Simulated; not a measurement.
## C2H8OSi (SMILES CC[SiH2]O): the energy, rung by rung

C2H8OSi: 12 atoms, total charge 0, spin state singlet. As SMILES, `CC[SiH2]O`. Geometry: relaxed at PBE0-D4/def2-TZVP. This is one conformer, not always the lowest.

| atom | x (Å) | y (Å) | z (Å) |
| --- | --- | --- | --- |
| C | -1.4620 | -0.3151 | -0.1304 |
| C | -0.1931 | -0.5952 | 0.6706 |
| Si | 1.3481 | 0.1382 | -0.0886 |
| O | 1.2580 | 1.7827 | -0.2296 |
| H | -1.3847 | -0.7013 | -1.1508 |
| H | -1.6591 | 0.7583 | -0.1987 |
| H | -2.3414 | -0.7753 | 0.3268 |
| H | -0.2921 | -0.2109 | 1.6917 |
| H | -0.0311 | -1.6758 | 0.7672 |
| H | 1.5558 | -0.4735 | -1.4355 |
| H | 2.5306 | -0.1249 | 0.7691 |
| H | 0.7481 | 2.1376 | -0.9579 |

Each level gives the energy change with the C1–C2 bond stretched from 1.526 to 2.748 Å (eV). The values are calculated.

```tsv
level	kind	program	value (eV)	CPU time (all runs)
HF/cc-pVDZ (restricted)	Hartree–Fock	unnamed code	4.87	3.4 s
r2SCAN0/cc-pVDZ (restricted)	hybrid meta-GGA	unnamed code	4.51	12 s
CAM-B3LYP/cc-pVDZ (restricted)	range-separated hybrid	unnamed code	4.46	8.8 s
wB97X/cc-pVDZ (restricted)	range-separated hybrid	unnamed code	4.65	26 s
RPA@PBE/cc-pVDZ (restricted)	RPA	unnamed code	3.86	12 s
RPA@PBE0/cc-pVDZ (restricted)	RPA	unnamed code	4.13	13 s
MP2/cc-pVDZ (restricted)	perturbation theory	unnamed code	4.34	4.9 s
CCSD/cc-pVDZ (restricted)	coupled cluster or CI	unnamed code	4.11	27 s
```

The first shape isn't each level's own minimum. The values span 3.86 to 4.87 eV. Times are those of the runs behind each value, whatever else they computed, on shared processors: orders of magnitude only.

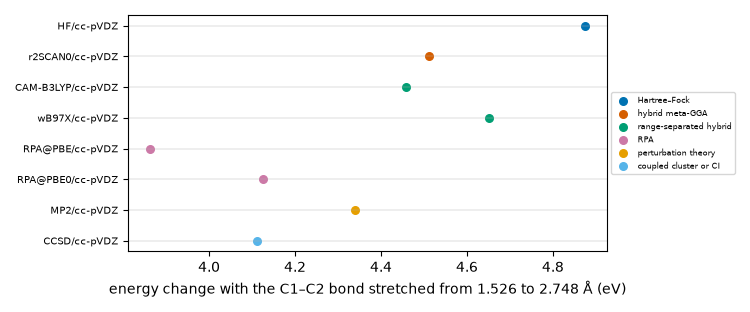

The values of the table, level by level.

Hardware for the timed runs behind this: one thread of AMD EPYC 9R45 (Zen 5). The hosts were shared with other jobs. The program was a development build.
